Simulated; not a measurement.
# Transmission over the surface Brillouin zone: Σ5(310) grain boundary in bcc Ta with Ag (substitutional)

Electrons pass Σ5(310) grain boundary in bcc Ta with Ag (substitutional) along the stacking direction (PBE). Each point is one wave vector in the plane, which is kept on the way through; one spin is counted, at the Fermi level. The mesh has 20 × 20 points. Spin–orbit coupling is left out. The cell repeats in the plane, so there is one such atom to every 17 Å².

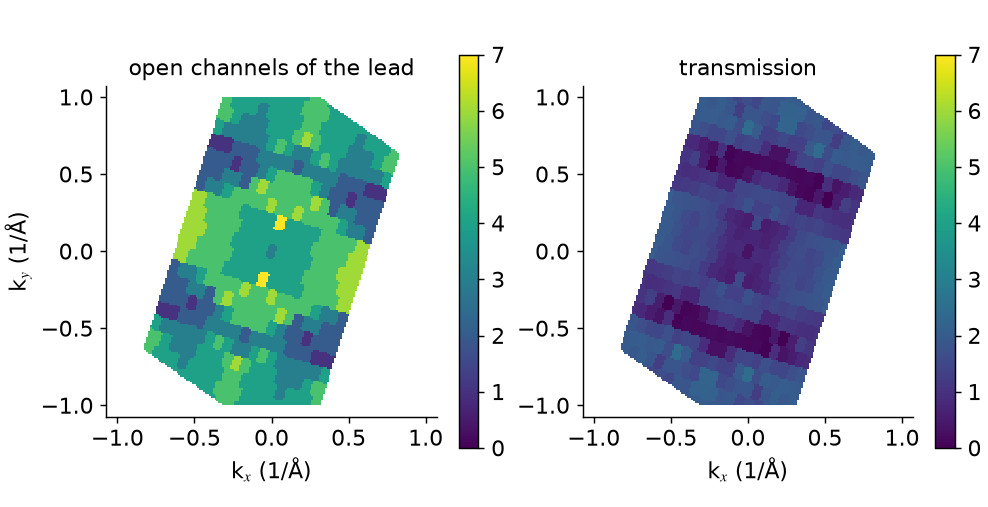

Averaged over the zone the lead offers 3.87 channels a cell and 1.3 pass, 33 %.

Values given without a source come from calculations.

Run time: 16 min on 4 threads of Arm Neoverse V2, shared host (SCF and transmission, PBE, Ta41Ag, 42 atoms, k-mesh 8×8×1, cutoff 420 eV).
